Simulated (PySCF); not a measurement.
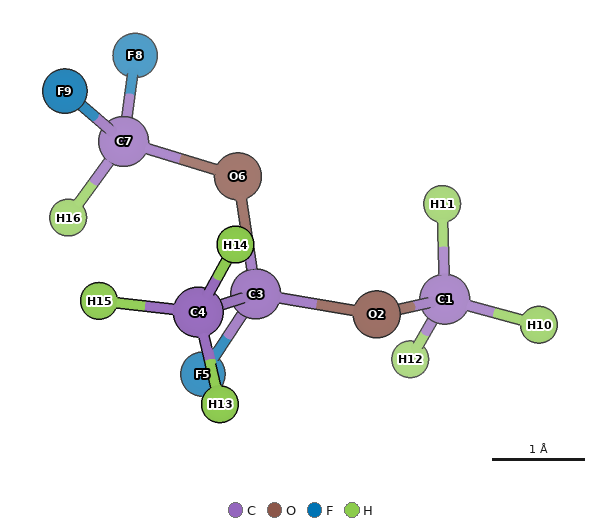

**Figure 1.** The structure as given in the input (ball-and-stick view, seen at a tilt; atoms are numbered from 1 in the order of the input). Bond lengths as drawn: C–C 1.51 Å, C–F 1.33 to 1.38 Å, C–H 1.10 Å and C–O 1.35 to 1.42 Å.

**What a change does: NMR shielding calculation on C₄H₇F₃O₂**

System: C₄H₇F₃O₂.
Method of run A: GIAO PBE0/pcSseg-1 NMR shielding, non-relativistic, IEF-PCM water (PySCF 2.14.0).

The geometry comes from this level: PBE0-D3(BJ)/def2-SVP. Text and figures count atoms from 1; the logs count them from 0 in places.

**Input file, run A**
```
{"job": {"kind": "nmr", "xc": "PBE0", "basis": "pcSseg-1", "solvent": "water", "pop": false}, "charge": 0, "multiplicity": 1}
C      1.804695     1.209409    -0.791136
O      1.480947     0.290220     0.236039
C      0.300127    -0.350222     0.126681
C      0.108139    -1.266543     1.305086
F      0.273271    -1.102159    -1.035466
O     -0.710748     0.616984    -0.003729
C     -1.968168     0.217002    -0.329001
F     -2.569371     1.245481    -0.925899
F     -2.671580    -0.073992     0.785561
H      2.811538     1.579426    -0.563970
H      1.096875     2.051054    -0.808503
H      1.810707     0.715294    -1.774720
H      0.959265    -1.956391     1.360254
H      0.061901    -0.666982     2.222411
H     -0.822623    -1.837262     1.201223
H     -1.979001    -0.663411    -0.992166
```

The first line tells a small driver script what to run in PySCF; the rest is the geometry in Å.

Command:
```bash
OMP_NUM_THREADS=1 python <driver script> task.json out
```

Hardware: 1 CPU thread, shared host.

**Output (run A)**
```
coarse grid: 14120 points
cycle   1  E = -605.6591560279  dE =  1.441e+00  |g| = 1.097e+00  |ddm| = 3.334e+00
cycle   2  E = -605.5052561444  dE =  1.539e-01  |g| = 1.501e+00  |ddm| = 1.260e+00
cycle   3  E = -605.8590498940  dE = -3.538e-01  |g| = 7.058e-02  |ddm| = 7.546e-01
cycle   4  E = -605.8596901451  dE = -6.403e-04  |g| = 4.109e-02  |ddm| = 6.342e-02
cycle   5  E = -605.8600023962  dE = -3.123e-04  |g| = 9.021e-03  |ddm| = 2.739e-02
cycle   6  E = -605.8600137326  dE = -1.134e-05  |g| = 3.294e-03  |ddm| = 6.741e-03
cycle   7  E = -605.8600158397  dE = -2.107e-06  |g| = 2.843e-04  |ddm| = 2.147e-03
final grid: 139664 points
cycle   8  E = -605.9548215973  dE = -5.656e-05  |g| = 1.302e-02  |ddm| = 2.669e-02
cycle   9  E = -605.9547996045  dE =  2.199e-05  |g| = 1.747e-02  |ddm| = 1.598e-02
cycle  10  E = -605.9548514348  dE = -5.183e-05  |g| = 9.897e-04  |ddm| = 9.157e-03
cycle  11  E = -605.9548516260  dE = -1.912e-07  |g| = 3.042e-04  |ddm| = 8.336e-04
cycle  12  E = -605.9548516401  dE = -1.410e-08  |g| = 1.175e-04  |ddm| = 2.333e-04
cycle  13  E = -605.9548516419  dE = -1.858e-09  |g| = 2.081e-05  |ddm| = 6.565e-05
cycle  14  E = -605.9548516420  dE = -7.344e-11  |g| = 5.317e-06  |ddm| = 1.609e-05
converged SCF energy = -605.9548516420

GIAO shielding tensors (ppm)
atom      isotropic    diamagn.    paramagn.     s11        s22        s33       span
  0 C      135.162     245.388    -110.226    108.450    112.871    184.165     75.715
  1 O      246.755     398.186    -151.431    189.913    251.173    299.179    109.265
  2 C       61.465     241.735    -180.269     48.299     66.247     69.850     21.551
  3 C      158.701     248.455     -89.754    144.222    146.360    185.519     41.297
  4 F      291.241     478.756    -187.515    197.191    304.837    371.694    174.502
  5 O      159.455     406.357    -246.902    123.087    150.509    204.771     81.684
  6 C       65.445     239.980    -174.535     46.746     70.087     79.502     32.756
  7 F      289.300     470.318    -181.018    194.761    322.424    350.715    155.954
  8 F      272.398     472.702    -200.304    187.347    281.729    348.117    160.770
  9 H       27.652      27.688      -0.036     23.391     25.396     34.169     10.779
 10 H       27.473      29.889      -2.416     22.402     26.708     33.308     10.906
 11 H       27.603      29.233      -1.630     23.190     25.747     33.871     10.680
 12 H       29.403      28.321       1.082     25.322     27.288     35.600     10.278
 13 H       29.572      29.167       0.405     26.551     26.978     35.188      8.637
 14 H       29.490      29.128       0.362     25.360     28.911     34.198      8.839
 15 H       24.845      28.502      -3.657     21.708     25.608     27.219      5.511
```

For run B the input was changed thus:
```diff
-"solvent": "water"
-"pop": false
+"solvent": "methanol"
+"pop": true
```

How does run B compare with run A?

The total energy of run B is 0.14 kcal/mol higher: the change of the electrostatic solvation energy at this fixed geometry, without cavity or dispersion terms. Of all shieldings, the largest change is that of F8, by −0.2 ppm. The number of SCF iterations is the same.

**Output (run B)**
```
coarse grid: 14120 points
cycle   1  E = -605.6587866000  dE =  1.442e+00  |g| = 1.098e+00  |ddm| = 3.334e+00
cycle   2  E = -605.5043923138  dE =  1.544e-01  |g| = 1.503e+00  |ddm| = 1.262e+00
cycle   3  E = -605.8588151805  dE = -3.544e-01  |g| = 7.074e-02  |ddm| = 7.560e-01
cycle   4  E = -605.8594577192  dE = -6.425e-04  |g| = 4.124e-02  |ddm| = 6.359e-02
cycle   5  E = -605.8597719046  dE = -3.142e-04  |g| = 9.048e-03  |ddm| = 2.747e-02
cycle   6  E = -605.8597833179  dE = -1.141e-05  |g| = 3.300e-03  |ddm| = 6.769e-03
cycle   7  E = -605.8597854342  dE = -2.116e-06  |g| = 2.844e-04  |ddm| = 2.152e-03
final grid: 139664 points
cycle   8  E = -605.9545926351  dE = -5.655e-05  |g| = 1.302e-02  |ddm| = 2.669e-02
cycle   9  E = -605.9545706141  dE =  2.202e-05  |g| = 1.747e-02  |ddm| = 1.599e-02
cycle  10  E = -605.9546224648  dE = -5.185e-05  |g| = 9.921e-04  |ddm| = 9.164e-03
cycle  11  E = -605.9546226570  dE = -1.921e-07  |g| = 3.051e-04  |ddm| = 8.369e-04
cycle  12  E = -605.9546226711  dE = -1.418e-08  |g| = 1.177e-04  |ddm| = 2.340e-04
cycle  13  E = -605.9546226730  dE = -1.866e-09  |g| = 2.087e-05  |ddm| = 6.578e-05
cycle  14  E = -605.9546226731  dE = -7.594e-11  |g| = 5.318e-06  |ddm| = 1.616e-05
converged SCF energy = -605.9546226731

GIAO shielding tensors (ppm)
atom      isotropic    diamagn.    paramagn.     s11        s22        s33       span
  0 C      135.165     245.380    -110.214    108.467    112.886    184.143     75.676
  1 O      246.691     398.156    -151.465    189.851    251.129    299.095    109.244
  2 C       61.480     241.732    -180.252     48.316     66.250     69.874     21.558
  3 C      158.683     248.448     -89.765    144.222    146.354    185.473     41.252
  4 F      291.221     478.751    -187.530    197.189    304.788    371.686    174.497
  5 O      159.349     406.333    -246.985    122.994    150.386    204.666     81.671
  6 C       65.459     239.978    -174.518     46.707     70.144     79.527     32.820
  7 F      289.142     470.304    -181.162    194.627    322.215    350.584    155.957
  8 F      272.257     472.692    -200.435    187.258    281.493    348.019    160.761
  9 H       27.658      27.694      -0.035     23.397     25.404     34.174     10.776
 10 H       27.472      29.887      -2.416     22.401     26.709     33.305     10.904
 11 H       27.607      29.238      -1.631     23.194     25.753     33.873     10.679
 12 H       29.406      28.325       1.081     25.325     27.294     35.599     10.274
 13 H       29.570      29.165       0.405     26.549     26.977     35.185      8.636
 14 H       29.501      29.140       0.361     25.373     28.925     34.205      8.832
 15 H       24.855      28.520      -3.665     21.722     25.617     27.226      5.504
```

**The two runs side by side**

| quantity | run A | run B |
| --- | --- | --- |
| outcome | converged | converged |
| total energy (hartree) | −605.954852 | −605.954623 |
| HOMO (eV) | −8.79 | −8.79 |
| LUMO (eV) | 1.99 | 1.98 |
| dipole moment (D) | 1.79 | 1.79 |
| shielding of O2 (ppm) | 246.8 | 246.7 |
| shielding of C3 (ppm) | 61.5 | 61.5 |
| shielding of C4 (ppm) | 158.7 | 158.7 |
| shielding of F5 (ppm) | 291.2 | 291.2 |
| shielding of O6 (ppm) | 159.5 | 159.3 |
| shielding of F8 (ppm) | 289.3 | 289.1 |
| shielding of F9 (ppm) | 272.4 | 272.3 |
| SCF iterations | 14 | 14 |
| basis functions | 188 | 188 |
| wall time (shared host) | 27 s | 29 s |

Hardware for the timed runs behind this: one thread of Intel Xeon Platinum 8488C. The machines were shared with other jobs.
